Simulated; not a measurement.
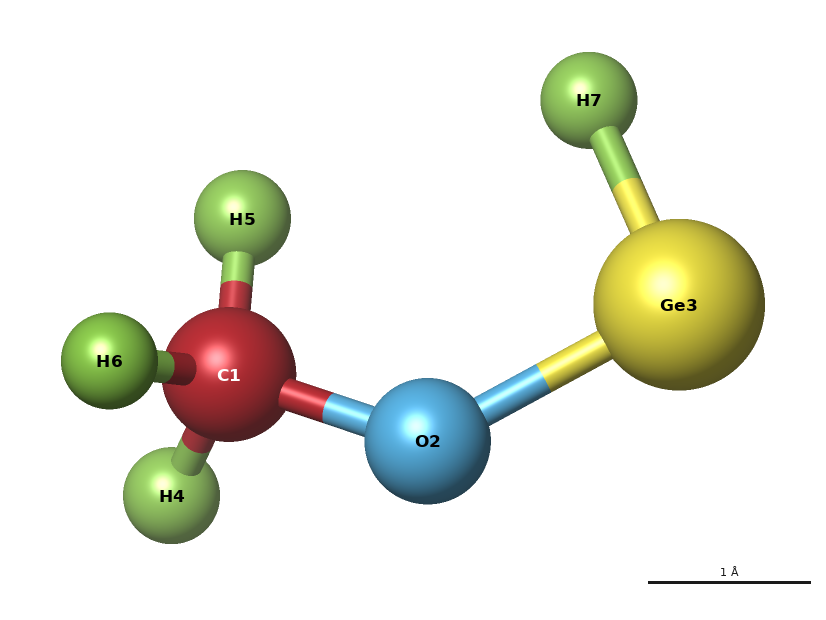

Atoms carry their numbers in the input. Computed geometry: PBE0-D4/def2-TZVP optimisation. No frequency run is at hand to confirm it as a minimum.

Give the bond lengths.

```csv
bond,length (Å)
C1–O2,1.406
C1–H4,1.094
C1–H5,1.096
C1–H6,1.094
O2–Ge3,1.774
Ge3–H7,1.619
```

The PBE0-D4/def2-TZVP relaxation behind this (7 atoms in its input) took 9 s of wall time on 4 threads (processor not recorded). The program was a development build.
